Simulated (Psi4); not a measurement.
**Single-point calculation, with input and output: CdHOF**

- system: CdHOF, SMILES [OH][Cd][F]
- method: TPSSh/def2-TZVPP, RKS (Psi4 1.11)

The run did not end well. The geometry comes from this level: PBE0-D4/def2-TZVP.

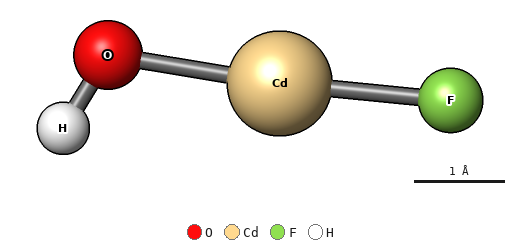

**Figure 1.** The structure (ball-and-stick view, seen on its broad side). Sticks mark near contacts. Bond lengths as drawn: Cd–F 1.93 Å, Cd–O 1.95 Å and H–O 0.96 Å.

Outcome

| quantity | value |
| --- | --- |
| outcome | ended with an error |
| hardware | 1 thread of AMD EPYC (Zen 5), 16 GiB of memory available, shared host |
| wall time | 5.4 s |
| peak memory | 0.89 GiB |

The run ended with an error: “Fatal Error: Vx: RKS does not support rotated V builds for MGGA's”

The input (calc.in)
```
memory 1600 MB

molecule {
  0 1
  O     -0.855700     0.706600    -0.796900
  Cd     0.572200    -0.196100     0.181200
  F      2.065500    -1.026500     1.074500
  H     -1.726600     0.455700    -0.479200
  symmetry c1
}

set basis def2-TZVPP
set scf_type df
set soscf true

E = energy("tpssh")
```

Run as:
```bash
psi4 -i calc.in -o calc.out -n 1
```

Log
```
Psi4 1.11 release

   => Loading Basis Set <=

    Name: DEF2-TZVPP
    Role: ORBITAL
    Keyword: BASIS

    !!!  WARNING: ECP capability is in beta. Please check occupations closely.  !!!

         ---------------------------------------------------------
                                   SCF
                              RKS Reference
                        1 Threads,   1525 MiB Core
         ---------------------------------------------------------

  ==> Geometry <==

    Molecular point group: c1
    Full point group: C1

    Geometry (in Angstrom), charge = 0, multiplicity = 1:

       Center              X                  Y                   Z               Mass
    ------------   -----------------  -----------------  -----------------  -----------------
         O           -1.449342908679     0.907241319089    -0.982510006836    15.994914619570
         CD          -0.021442908679     0.004541319089    -0.004410006836   113.903365090000
         F            1.471857091321    -0.825858680911     0.888889993164    18.998403162730
         H           -2.320242908679     0.656341319089    -0.664810006836     1.007825032230

  Running in c1 symmetry.

  Rotational constants: A =     22.21501  B =      0.12311  C =      0.12243 [cm^-1]
  Rotational constants: A = 665989.36928  B =   3690.67681  C =   3670.33710 [MHz]
  Nuclear repulsion =  112.371744168452153

  Charge       = 0
  Multiplicity = 1
  Electrons    = 38
  Nalpha       = 19
  Nbeta        = 19

  ==> Algorithm <==

  SCF Algorithm Type is DF.
  DIIS enabled.
  MOM disabled.
  Fractional occupation disabled.
  Guess Type is SAD.
  Energy threshold   = 1.00e-06
  Density threshold  = 1.00e-06
  Integral threshold = 1.00e-12

  ==> Primary Basis <==

  Basis Set: DEF2-TZVPP
    Blend: DEF2-TZVPP
    Number of shells: 44
    Number of basis functions: 132
    Number of Cartesian functions: 158
    Spherical Harmonics?: true
    Max angular momentum: 4

  Core potential: DEF2-TZVPP
    Number of shells: 4
    Number of ECP primitives: 14
    Number of ECP core electrons: 28
    Max angular momentum: 3

  ==> DFT Potential <==

   => LibXC <=

    Version 7.1.2

   => Composite Functional: TPSSH <=

    TPSSh Hyb-GGA Exchange-Correlation Functional

    Deriv               =              1
    GGA                 =           TRUE
    Meta                =           TRUE

    Exchange Hybrid     =           TRUE
    MP2 Hybrid          =          FALSE

   => Exchange Functionals <=

    0.9000   Tao, Perdew, Staroverov & Scuseria

   => Exact (HF) Exchange <=

    0.1000               HF

   => Correlation Functionals <=

    1.0000   Tao, Perdew, Staroverov & Scuseria

   => LibXC Density Thresholds  <==

    XC_HYB_MGGA_XC_TPSSH:  1.00E-15

   => Molecular Quadrature <=

    Radial Scheme          =       TREUTLER
    Pruning Scheme         =           NONE
    Nuclear Scheme         =       TREUTLER

    Blocking Scheme        =         OCTREE
    BS radius alpha        =              1
    Pruning alpha          =              1
    Radial Points          =             75
    Spherical Points       =            302
    Total Points           =          87124
    Total Blocks           =            708
    Max Points             =            255
    Max Functions          =            129
    Weights Tolerance      =       1.00E-15

   => Loading Basis Set <=

    Name: (DEF2-TZVPP AUX)
    Role: JKFIT
    Keyword: DF_BASIS_SCF

  ==> Integral Setup <==

  DFHelper Memory: AOs need 0.058 GiB; user supplied 0.544 GiB.
  SCF_SUBTYPE=INCORE selected. In-core MEM_DF algorithm will be used.
  Using in-core AOs.

  ==> MemDFJK: Density-Fitted J/K Matrices <==

    J tasked:                   Yes
    K tasked:                   Yes
    wK tasked:                   No
    Memory [MiB]:               556
    Algorithm:                 Core
    Schwarz Cutoff:           1E-12
    Mask sparsity (%):       6.5771
    Fitting Condition:        1E-10

   => Auxiliary Basis Set <=

  Basis Set: (DEF2-TZVPP AUX)
    Blend: DEF2-UNIVERSAL-JKFIT
    Number of shells: 105
    Number of basis functions: 427
    Number of Cartesian functions: 590
    Spherical Harmonics?: true
    Max angular momentum: 6

  Cached 100.0% of DFT collocation blocks in 0.574 [GiB].

  Minimum eigenvalue in the overlap matrix is 2.6533299921E-03.
  Reciprocal condition number of the overlap matrix is 5.1645889897E-04.
    Using symmetric orthogonalization.

  ==> Pre-Iterations <==

  SCF Guess: Superposition of Atomic Densities via on-the-fly atomic UHF (no occupation information).

   -------------------------
    Irrep   Nso     Nmo
   -------------------------
     A        132     132
   -------------------------
    Total     132     132
   -------------------------

  ==> Iterations <==

                           Total Energy        Delta E     RMS |[F,P]|

   @DF-RKS iter SAD:  -342.33314937321671   -3.42333e+02   0.00000e+00
   @DF-RKS iter   1:  -343.05114677842550   -7.17997e-01   7.96588e-03 ADIIS/DIIS
   @DF-RKS iter   2:  -339.70034120745214    3.35081e+00   1.95590e-02 ADIIS/DIIS
   @DF-RKS iter   3:  -343.36888529609388   -3.66854e+00   3.71802e-03 ADIIS/DIIS

RuntimeError:
Fatal Error: Vx: RKS does not support rotated V builds for MGGA's

Printing out the relevant lines from the Psithon --> Python processed input file:
    """)
    core.IO.set_default_namespace("")
    core.set_global_option("BASIS", "def2-TZVPP")
    core.set_global_option("SCF_TYPE", "df")
    core.set_global_option("SOSCF", "true")
--> E = energy("tpssh")

!----------------------------------------------------------------------------------!
!                                                                                  !
! Fatal Error: Vx: RKS does not support rotated V builds for MGGA's                !
!                                                                                  !
!----------------------------------------------------------------------------------!

    Psi4 run time: 0:00:04.39
```
